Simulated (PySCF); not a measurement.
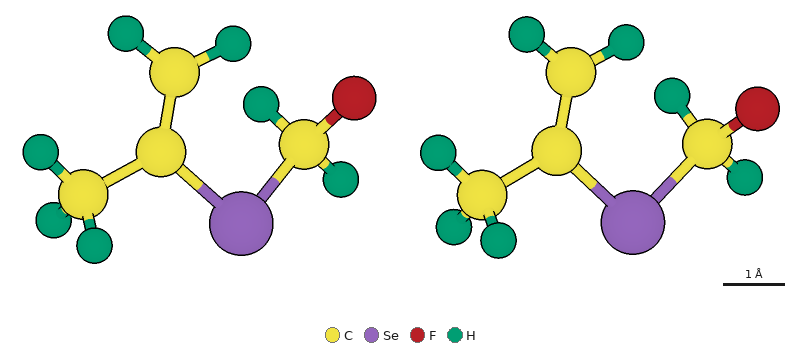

Two geometries of C₄H₇FSe, drawn at one scale. One is the start of a relaxation, the other its converged end. The picture is a ball-and-stick view, seen from a free direction.

Theory: PBE0-D3(BJ)/def2-SVP geometry optimisation, gas phase in PySCF. 

Which of the two is the end point?

The left one is the relaxed one. The start comes from GFN2-xTB. The energy falls by 6.46 kJ/mol in 8 geometry steps. Largest force component: 0.85 eV/Å at the start, 0.017 eV/Å at the end. The forces were under the threshold at step 5, but the run went on from there. The atom that moves furthest after the best rigid fit is the Se atom (0.24 Å). Largest moves by element: Se 0.24 Å, H 0.23 Å, F 0.21 Å, C 0.09 Å. Among the contacts that change: C–Se 1.958 → 1.933 Å, C–Se 1.936 → 1.916 Å, C–H 1.078 → 1.094 Å, C–C 1.322 → 1.337 Å. Among the angles between lasting bonds that change: C–Se–C 101.3° → 98.9°.

The PBE0-D3(BJ)/def2-SVP geometry optimisation behind this (13 atoms in its input) needed 52 s of wall time on one thread (processor not recorded).
